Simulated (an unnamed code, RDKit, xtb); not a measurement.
# C6H8Br+: ranking a sample of isomers, part 2 of 2

A sample of isomers of C6H8Br+ (charge +1) is drawn. Aim: find which of them has the lowest free energy at 298.15 K, then its properties. The sample is small against all isomers, and the most stable one of this formula need not be in it.

xtb, the unnamed code and PySCF; isolated molecules.

## (6) The relaxed candidates

```
label     spin  r2SCAN-D4/def2-SVP (kcal/mol)  B3LYP/def2-SVP, relaxed (kcal/mol)     time                                            note
c265a  singlet                            0.0                                 0.0     62 s                                                
c162b  singlet                           11.4                                 8.3     26 s                                                
c934a  singlet                           50.1                                29.5  1.7 min  rearranged to [CH3][C]([CH3])[C][CH][CH][Br] ‡
```

‡ marks the bonded skeleton alone, with all bonds drawn single: no Lewis structure was assigned that passes a check against the bond lengths.

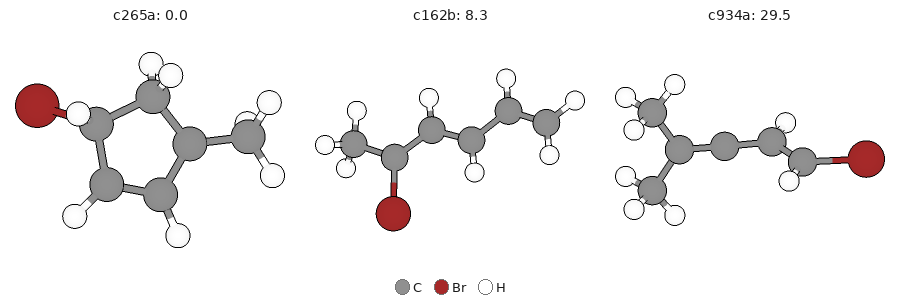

The relaxed structures, with energies at B3LYP/def2-SVP in kcal/mol.

## (7) Are they minima? Harmonic frequencies

The lowest few in one piece go on as finalists. In this search the thermal terms come from GFN2-xTB at its own nearest minimum. The first, c265a:

Contents of start.xyz:

```xyz
15
c265a
C     -1.807756     0.754881    -0.659187
C     -1.190251    -0.235531     0.233926
C     -0.543050    -1.420559    -0.166933
C     -0.106058    -2.097263     0.955680
C     -0.498161    -1.405701     2.205174
C     -1.192807    -0.125938     1.722105
Br    -1.706739    -2.686046     3.116169
H     -2.897267     0.536470    -0.685065
H     -1.436287     0.691589    -1.690946
H     -1.720011     1.780193    -0.266773
H     -0.401102    -1.740705    -1.200218
H      0.453708    -3.037314     0.951831
H      0.333990    -1.248550     2.906440
H     -0.651817     0.789434     2.030215
H     -2.218442    -0.000957     2.110660
```

Launch:

```sh
xtb start.xyz --gfn 2 --ohess tight --chrg 1
```

Standard output, shortened:

```text
* xtb version 6.7.1
[...]
          :  # basis functions                  42          :
[...]
          :  # electrons                        38          :
[...]
          :  Hamiltonian                  GFN2-xTB          :
[...]
          :  net charge                          1          :
          :  unpaired electrons                  0          :
[...]
   *** convergence criteria satisfied after 15 iterations ***
[...]
   *** GEOMETRY OPTIMIZATION CONVERGED AFTER 23 ITERATIONS ***
[...]
   *** convergence criteria satisfied after 3 iterations ***
[...]
         ::                     SUMMARY                     ::
         :::::::::::::::::::::::::::::::::::::::::::::::::::::
         :: total energy             -20.524531804757 Eh    ::
         :: gradient norm              0.000198645578 Eh/a0 ::
         :: HOMO-LUMO gap              1.195172124731 eV    ::
         ::.................................................::
         :: SCC energy               -20.808834223449 Eh    ::
         :: -> isotropic ES            0.096930837277 Eh    ::
         :: -> anisotropic ES         -0.015017665168 Eh    ::
         :: -> anisotropic XC          0.017821612138 Eh    ::
         :: -> dispersion             -0.010057811262 Eh    ::
         :: repulsion energy           0.284302418692 Eh    ::
         :: add. restraining           0.000000000000 Eh    ::
         :: total charge               1.000000000030 e     ::
         :::::::::::::::::::::::::::::::::::::::::::::::::::::
[...]
        19        2.0000           -0.5726262             -15.5820 (HOMO)
        20                         -0.5287045             -14.3868 (LUMO)
[...]
molecular dipole:
                 x           y           z       tot (Debye)
 q only:       -1.768      -0.748       1.119
   full:       -1.609      -0.835       1.191       5.514
molecular quadrupole (traceless):
[...]
          | TOTAL ENERGY              -20.524531804760 Eh   |
          | TOTAL ENTHALPY            -20.398452024995 Eh   |
          | TOTAL FREE ENERGY         -20.440629218764 Eh   |
          | GRADIENT NORM               0.000198623417 Eh/α |
[...]
```

## (8) Thermal terms of the finalists

As xtb prints them, at 298.15 K, with its own treatment of low modes:

| label | SMILES | spin | lowest mode (cm⁻¹) | zero-point (kcal/mol) | G − E (kcal/mol) |
| --- | --- | --- | --- | --- | --- |
| c265a | C[C+]1C=C[C@H](Br)C1 | singlet | 48 | 73.7 | 52.6 |
| c162b | C=C/C=C/[C+](C)Br | singlet | 83 | 72.6 | 50.7 |
| c934a | [CH3][C]([CH3])[C][CH][CH][Br] ‡ | singlet | 50 | 72.5 | 49.8 |

‡ marks the bonded skeleton alone, with all bonds drawn single: no Lewis structure was assigned that passes a check against the bond lengths.

## (9) Last filter: a higher level

Each finalist gets a single point at CCSD(T)/def2-SVP + MP2/def2-TZVPP - MP2/def2-SVP.

c265a, CCSD(T)/def2-SVP:

Contents of input.yaml:

```yaml
crystal:
  periodic: [false, false, false]
  atoms:
    - symbol: C
      position_ang: [-1.807756, 0.754881, -0.659187]
    - symbol: C
      position_ang: [-1.190251, -0.235531, 0.233926]
    - symbol: C
      position_ang: [-0.543050, -1.420559, -0.166933]
    - symbol: C
      position_ang: [-0.106058, -2.097263, 0.955680]
    - symbol: C
      position_ang: [-0.498161, -1.405701, 2.205174]
    - symbol: C
      position_ang: [-1.192807, -0.125938, 1.722105]
    - symbol: Br
      position_ang: [-1.706739, -2.686046, 3.116169]
    - symbol: H
      position_ang: [-2.897267, 0.536470, -0.685065]
    - symbol: H
      position_ang: [-1.436287, 0.691589, -1.690946]
    - symbol: H
      position_ang: [-1.720011, 1.780193, -0.266773]
    - symbol: H
      position_ang: [-0.401102, -1.740705, -1.200218]
    - symbol: H
      position_ang: [0.453708, -3.037314, 0.951831]
    - symbol: H
      position_ang: [0.333990, -1.248550, 2.906440]
    - symbol: H
      position_ang: [-0.651817, 0.789434, 2.030215]
    - symbol: H
      position_ang: [-2.218442, -0.000957, 2.110660]
basis:
  gaussian:
    orbitals: def2-SVP
total_charge: 1
correlation:
  method: ccsd_t
  frozen_orbitals: {Br: 9, H: 0, C: 1}
```

Launch:

```sh
dft run input.yaml --threads 4 --pin off --max-ram 7830MiB --events-out events.jsonl --progress --plain --runs-dir runs
```

Standard output, shortened:

```text
Warning: RAYON_NUM_THREADS=4 ignored (pool sized by the plan → 4); use --threads N
Functional definition: HF
  name "HF"
[...]
1596 factors; integrals over basis functions are off by at most 1.5e-3 eV
[...]
mean field -76287.83089901 eV, -2803.5260757895 hartree, gradient 3.7e-6 eV, S^2 0.000000; 0 other end points of the search recorded, 0 dependent functions left out
15 core orbitals not correlated: weight in the atoms' cores, before any rotation towards them, 1.000 or more for the frozen orbitals, at most 0.000 for the correlated occupied ones
reference -76287.83089901 eV, -2803.5260757895 hartree; 24, 24 occupied and 117, 117 virtual orbitals, 1596 factors
second order -27.58205674 eV of doubles, -0.00000000 eV of singles
cycle   1  -28.22717001 eV  change   -6.5e-1 eV  update   1.2e-1
[...]
cycle  11  -29.10737684 eV  change   -8.0e-6 eV  update   3.3e-5
perturbative correction -1.07582788 eV, -0.0395359453 hartree
Total energy: -76318.01410373 eV, -2804.6352881040 hartree
```

Wall time 61 s (4 threads of Arm Neoverse V1, shared host); peak memory 1.6 GiB.

## (10) c265a at MP2/def2-TZVPP

input.yaml: that of step 9 with these lines changed.

```diff
@@ -35,6 +35,6 @@
   gaussian:
-    orbitals: def2-SVP
+    orbitals: def2-TZVPP
 total_charge: 1
 correlation:
-  method: ccsd_t
+  method: mp2
   frozen_orbitals: {Br: 9, H: 0, C: 1}
```

Launch:

```sh
dft run input.yaml --threads 4 --pin off --max-ram 7830MiB --events-out events.jsonl --progress --plain --runs-dir runs
```

Standard output:

```text
Warning: RAYON_NUM_THREADS=4 ignored (pool sized by the plan → 4); use --threads N
[... 2 set-up lines as earlier in the session ...]
  exchange = exact_x
  correlation = 0
2098 factors; integrals over basis functions are off by at most 1.1e-3 eV
mean field evaluation 1: about -76297.3459 eV, gradient 4.4e1 eV
mean field evaluation 2: about -76297.7309 eV, gradient 4.4e1 eV
mean field evaluation 4: about -76303.2578 eV, gradient 5.5e0 eV
mean field evaluation 8: about -76303.3778 eV, gradient 4.4e-1 eV
mean field -76303.37935679 eV, -2804.0974710740 hartree, gradient 1.7e-6 eV, S^2 0.000000; 0 other end points of the search recorded, 0 dependent functions left out
15 core orbitals not correlated: weight in the atoms' cores, before any rotation towards them, 1.000 or more for the frozen orbitals, at most 0.000 for the correlated occupied ones
reference -76303.37935679 eV, -2804.0974710740 hartree; 24, 24 occupied and 307, 307 virtual orbitals, 2098 factors
second order -33.27881548 eV of doubles, -0.00000000 eV of singles
Total energy: -76336.65817228 eV, -2805.3204449859 hartree
```

It took 13 s on 4 threads of Arm Neoverse V1, shared host; peak memory 1.4 GiB.

## (11) c162b at CCSD(T)/def2-SVP

Contents of input.yaml:

```yaml
crystal:
  periodic: [false, false, false]
  atoms:
    - {symbol: C, position_ang: [1.632419, -3.445269, 0.905009]}
    - {symbol: C, position_ang: [0.883834, -2.432402, 0.387837]}
    - {symbol: C, position_ang: [-0.458345, -2.225999, 0.809332]}
    - {symbol: C, position_ang: [-1.276305, -1.210177, 0.319653]}
    - {symbol: C, position_ang: [-2.597094, -0.966553, 0.700432]}
    - {symbol: C, position_ang: [-3.397186, 0.141222, 0.125212]}
    - {symbol: Br, position_ang: [-3.466827, -2.019747, 1.968767]}
    - {symbol: H, position_ang: [1.226624, -4.129064, 1.657861]}
    - {symbol: H, position_ang: [2.665470, -3.610665, 0.586012]}
    - {symbol: H, position_ang: [1.310638, -1.761156, -0.364027]}
    - {symbol: H, position_ang: [-0.865429, -2.909897, 1.563196]}
    - {symbol: H, position_ang: [-0.865922, -0.529360, -0.432965]}
    - {symbol: H, position_ang: [-4.311469, -0.258370, -0.349151]}
    - {symbol: H, position_ang: [-3.746987, 0.813340, 0.929174]}
    - {symbol: H, position_ang: [-2.822305, 0.717509, -0.612021]}
basis:
  gaussian:
    orbitals: def2-SVP
total_charge: 1
magnetization:
  spin_polarized: false
  initial_magnetization: 0
correlation:
  method: ccsd_t
  frozen_orbitals: {Br: 9, H: 0, C: 1}
```

Launch:

```sh
dft run input.yaml --threads 4 --pin off --max-ram 7830MiB --events-out events.jsonl --progress --plain --runs-dir runs
```

Standard output, shortened:

```text
Warning: RAYON_NUM_THREADS=4 ignored (pool sized by the plan → 4); use --threads N
[... 2 set-up lines as earlier in the session ...]
[...]
1596 factors; integrals over basis functions are off by at most 1.1e-3 eV
[...]
mean field -76287.22686861 eV, -2803.5038780819 hartree, gradient 8.5e-6 eV, S^2 0.000000; 0 other end points of the search recorded, 0 dependent functions left out; unrestricted orbitals would lower it
15 core orbitals not correlated: weight in the atoms' cores, before any rotation towards them, 1.000 or more for the frozen orbitals, at most 0.000 for the correlated occupied ones
reference -76287.22686861 eV, -2803.5038780819 hartree; 24, 24 occupied and 117, 117 virtual orbitals, 1596 factors
second order -27.60032685 eV of doubles, -0.00000000 eV of singles
cycle   1  -28.12730675 eV  change   -5.3e-1 eV  update   1.4e-1
[...]
cycle  11  -29.09900802 eV  change    4.8e-5 eV  update   5.3e-5
perturbative correction -1.14673471 eV, -0.0421417234 hartree
Total energy: -76317.47261134 eV, -2804.6153886259 hartree
```

Wall time 61 s (4 threads of Arm Neoverse V1, shared host); peak memory 1.6 GiB.

For c162b the log finds that unrestricted Hartree-Fock orbitals lie lower, a sign to watch the closed-shell reference there.

## (12) The ranking

Energies in kcal/mol from c265a; G adds the thermal terms to the CCSD(T)/def2-SVP + MP2/def2-TZVPP - MP2/def2-SVP energy.

```
label                            SMILES     spin  B3LYP/def2-SVP  HF/def2-SVP  MP2/def2-SVP  CCSD(T)/def2-SVP + MP2/def2-TZVPP - MP2/def2-SVP     G  share at equilibrium     T1
c265a              C[C+]1C=C[C@H](Br)C1  singlet             0.0          0.0           0.0                                               0.0   0.0               100.0 %  0.013
c162b                 C=C/C=C/[C+](C)Br  singlet             8.3         13.9          13.5                                              12.8  10.9               < 0.1 %  0.015
c934a  [CH3][C]([CH3])[C][CH][CH][Br] ‡  singlet            29.5         35.3          35.4                                              32.8  30.0               < 0.1 %  0.016
```

‡ marks the bonded skeleton alone, with all bonds drawn single: no Lewis structure was assigned that passes a check against the bond lengths.

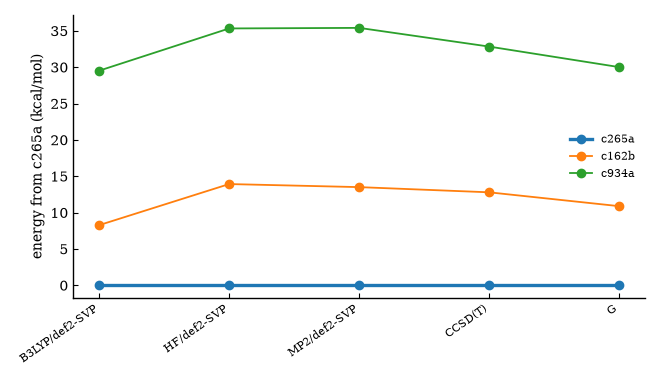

The finalists at each level, measured from c265a.

Lowest found: c265a, `C[C+]1C=C[C@H](Br)C1`, a singlet. Bond lengths: C1–C2 1.470 Å, C2–C3 1.408 Å, C3–C4 1.382 Å, C4–C5 1.481 Å, C2–C6 1.492 Å, C5–C6 1.534 Å, C5–Br7 1.982 Å, C1–H8 1.111 Å, C1–H9 1.098 Å, C1–H10 1.101 Å, C3–H11 1.091 Å, C4–H12 1.094 Å, C5–H13 1.100 Å, C6–H14 1.107 Å, C6–H15 1.104 Å. Some angles: C1–C2–C3 126.0°, C1–C2–C6 123.8°, C3–C2–C6 110.3°, C2–C3–C4 109.0°, C3–C4–C5 111.9°, C4–C5–C6 104.1°, C4–C5–Br7 104.3°, C6–C5–Br7 114.0°, C2–C6–C5 104.6°, C2–C1–H8 107.1°.

```xyz
15

C    -1.8078    0.7549   -0.6592
C    -1.1903   -0.2355    0.2339
C    -0.5431   -1.4206   -0.1669
C    -0.1061   -2.0973    0.9557
C    -0.4982   -1.4057    2.2052
C    -1.1928   -0.1259    1.7221
Br   -1.7067   -2.6860    3.1162
H    -2.8973    0.5365   -0.6851
H    -1.4363    0.6916   -1.6909
H    -1.7200    1.7802   -0.2668
H    -0.4011   -1.7407   -1.2002
H     0.4537   -3.0373    0.9518
H     0.3340   -1.2486    2.9064
H    -0.6518    0.7894    2.0302
H    -2.2184   -0.0010    2.1107
```

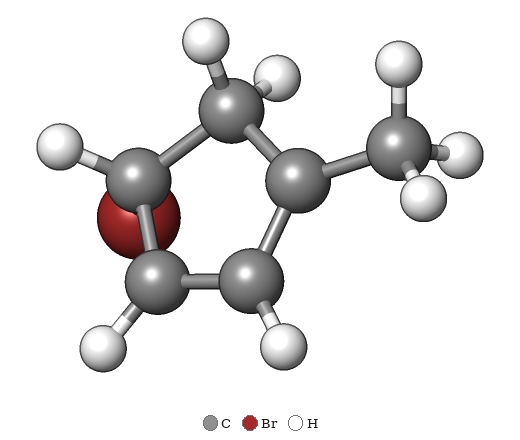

The lowest structure found, seen from a chosen angle (carbon grey, bromine red, hydrogen white).

## (13) Summary of results

This closing draws on all 2 parts.

```
                                 quantity                                                                  value
                   lowest structure found                                          C[C+]1C=C[C@H](Br)C1, singlet
                            next finalist                  C=C/C=C/[C+](C)Br, singlet, 10.9 kcal/mol higher in G
share at equilibrium, among the finalists                                                                100.0 %
                                   funnel  8 starts, 7 minima at GFN2-xTB, 6 screening runs, 3 relaxed, 3 ranked
```

**Reading.** The lowest structure found is `C[C+]1C=C[C@H](Br)C1`. The margin of 10.9 kcal/mol over the next finalist is beyond the usual error of the last level; it says nothing of structures that weren't ranked. B3LYP/def2-SVP, HF/def2-SVP and MP2/def2-SVP already put its bonding pattern lowest among the structures in one piece. The search is not exhaustive (a finite list of starts, one conformer a finalist), so a lower isomer can't be ruled out. Only 4 drawn patterns were tried, so whole families of isomers are missing, and the result ranks this sample alone.
